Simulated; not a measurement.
System: Mn4Cu, space group Cmmm (No. 65), 5 atoms in the cell.

```cif
data_structure
_symmetry_space_group_name_H-M 'P 1'
_symmetry_Int_Tables_number 1
_cell_length_a 4.9615
_cell_length_b 4.9615
_cell_length_c 4.7013
_cell_angle_alpha 90.000
_cell_angle_beta 90.000
_cell_angle_gamma 118.414
_cell_volume 101.79
loop_
_atom_site_label
_atom_site_type_symbol
_atom_site_fract_x
_atom_site_fract_y
_atom_site_fract_z
_atom_site_occupancy
Mn1 Mn 0.00000 0.50000 0.00000 1
Mn2 Mn 0.50000 0.00000 0.00000 1
Mn3 Mn 0.00000 0.00000 0.50000 1
Mn4 Mn 0.50000 0.50000 0.00000 1
Cu1 Cu 0.00000 0.00000 0.00000 1
```

Level of theory: DFT PBE, scalar-relativistic, plane waves, PAW, spin-polarised, 8×8×8 k mesh, 420 eV cutoff, Gaussian smearing of 0.1 eV.

Predict the main features of the band structure. The path is Γ–Y–C0|Σ0–Γ–Z–A0|E0–T–Y|Γ–S–R–Z–T.

A metal: bands cross the Fermi level along this path. Bands cross the Fermi level on every line of the path. At Y the nearest levels lie 0.19 eV below and 0.25 eV above the Fermi level.

The structure is an invented one, so it need not be a known or stable phase.

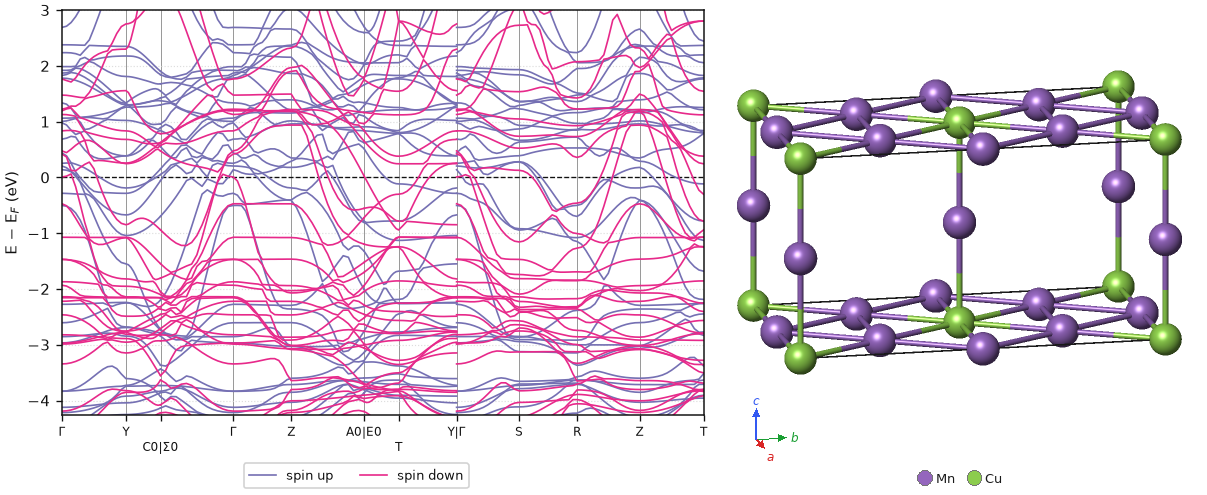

Band structure, beside the structure. Energies are counted from the Fermi level.

Run time: the run behind this (5 atoms in its input, 2 SCF iterations) took 3.6 min of wall time on one thread of Arm Neoverse V2, with a peak memory of 1 GiB. The command was `dft run input.yaml --threads 1 --pin off --max-ram 2560MiB --backend cpu --events-out ev --progress --plain --runs-dir out`. The host was shared, and the program was a development build.
